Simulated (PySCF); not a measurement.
**C₅H₉O₃ (doublet): density, localisation and related maps**

```xyz
17

C     2.6445   -0.5320   -0.4871
C     1.2156   -0.1367   -0.7487
O     0.7499    0.0405   -1.8523
O     0.5313   -0.0084    0.3718
C    -0.8883    0.4603    0.2588
C    -1.2720    0.9167    1.6551
C    -1.7797   -0.5809   -0.2632
O    -1.8115   -0.9181   -1.5752
H     2.6666   -1.5717   -0.1672
H     3.0576    0.0792    0.3104
H     3.2263   -0.4212   -1.3969
H    -0.8372    1.3078   -0.4415
H    -2.2614    1.3638    1.6322
H    -0.5564    1.6484    2.0195
H    -1.2789    0.0672    2.3318
H    -2.3342   -1.2371    0.3814
H    -1.0792   -0.4659   -2.0387
```

Geometry: GFN2-xTB.

Computed with PySCF, UKS B3LYP, pcH-1 on C H O, non-relativistic, mean-field spin-orbit, GIAO.

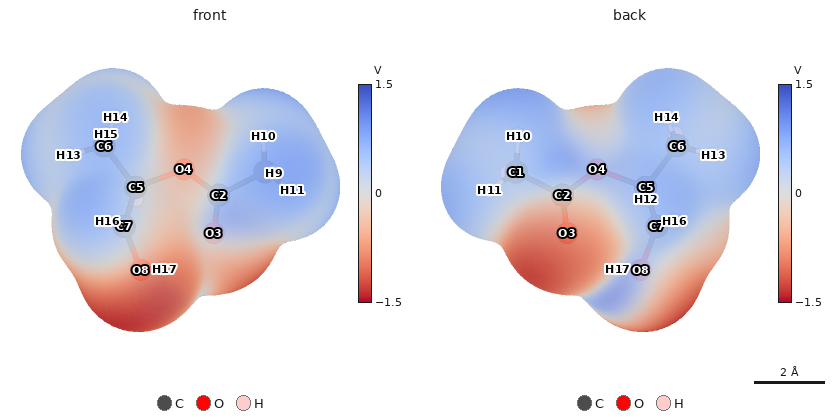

Figure 1. The electrostatic potential painted on the density surface at 0.001 e/bohr³, seen from the front and from behind; the colour scale runs from red (negative) to blue (positive).

**Describe the electrostatic potential map.**

The most negative region (about −1.4 V) lies over O8, the most positive (about +0.8 V) over C2, H9 and H10. O8 is a likely acceptor of a hydrogen bond.

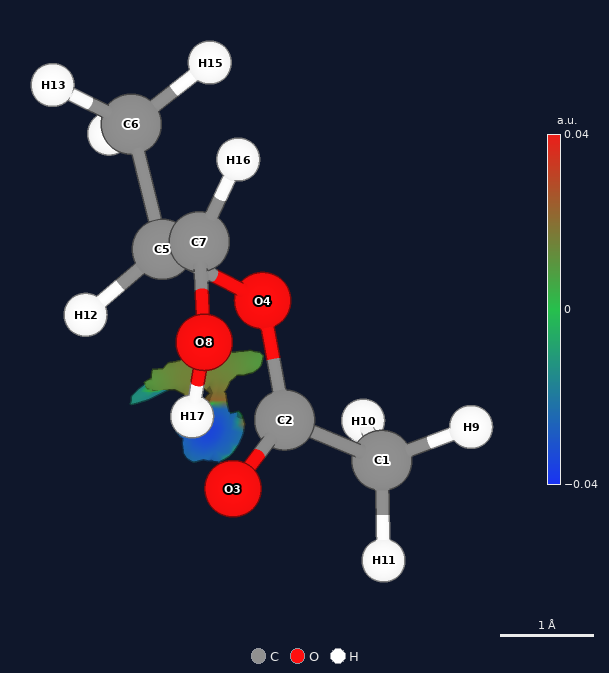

Figure 2. Non-covalent interaction (NCI) plot: the surface where the reduced density gradient is 0.5, for densities under 0.05 a.u., coloured by sign(λ₂)ρ; seen at an oblique angle.

**Which non-covalent interactions does the plot reveal?**

H17···O3 (1.9 Å): a hydrogen bond (blue, attractive).

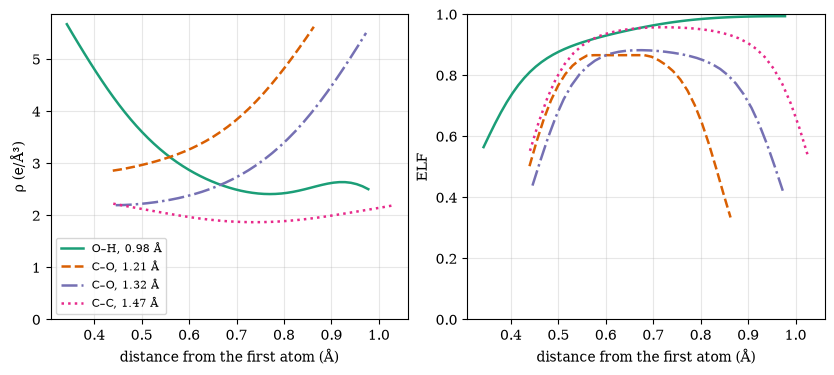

Figure 3. Total electron density and ELF along straight lines between neighbouring atoms. The curves leave out the atomic cores.

**Compare the contacts.**

O–H (0.98 Å): ρ at the midpoint is about 3.7 e/Å³; the ELF climbs to about 1 towards the hydrogen, as it does in any bond to H (an ordinary covalent bond to hydrogen).
C–O (1.21 Å): ρ is about 3.3 e/Å³ halfway; the ELF peaks at about 0.85 between the atoms (a short, multiple covalent bond).
C–O (1.32 Å): the density is about 2.6 e/Å³ at the midpoint; the ELF peaks at about 0.90 between the atoms: a polar covalent bond.
C–C (1.47 Å): ρ at the midpoint is about 1.9 e/Å³; the ELF peaks at about 0.95 between the atoms; a shared electron pair.

Timing: the PySCF run behind this (17 atoms in its input) took 68 s (wall time) on one thread of Arm Neoverse V2, with a peak memory of 0.97 GiB. The host was shared with other jobs.
